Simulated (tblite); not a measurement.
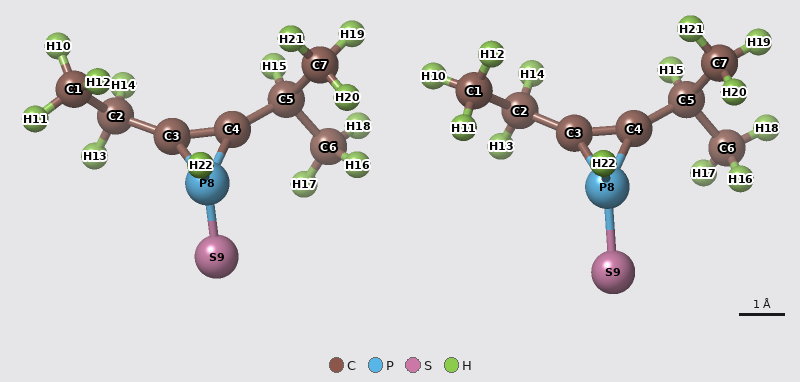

Two geometries of C7H13PS, drawn at one scale. One is the start of a relaxation, the other its converged end. A ball-and-stick model, seen at a tilt.

These are results of GFN2-xTB geometry optimisation, gas phase (tblite), not measurements. 

Q: Which one is relaxed?

A: The right one is the relaxed one. H10 moves most after the best rigid fit: 0.87 Å. By element the largest moves are H 0.87 Å, S 0.38 Å, C 0.16 Å, P 0.10 Å. Some distances before and after: P8–S9 1.711 → 1.935 Å, C1–C2 1.493 → 1.528 Å, C1–H11 1.117 → 1.089 Å, C1–H10 1.113 → 1.087 Å. Among the angles between lasting bonds that change: C4–P8–S9 117.0° → 128.6°, C3–P8–S9 117.2° → 127.9°, C4–P8–H22 118.5° → 108.3°. Among other motions, torsion angles change about C1–C2 by about 55°, C5–C6 by about 25°. The energy falls by 1.971 eV in 94 geometry steps.

Time and hardware: the GFN2-xTB geometry optimisation behind this (22 atoms in its input) took 1.4 s of wall time on one thread of Arm Neoverse N1, with a peak memory of 0.18 GiB. The host was shared, so the time is rough.
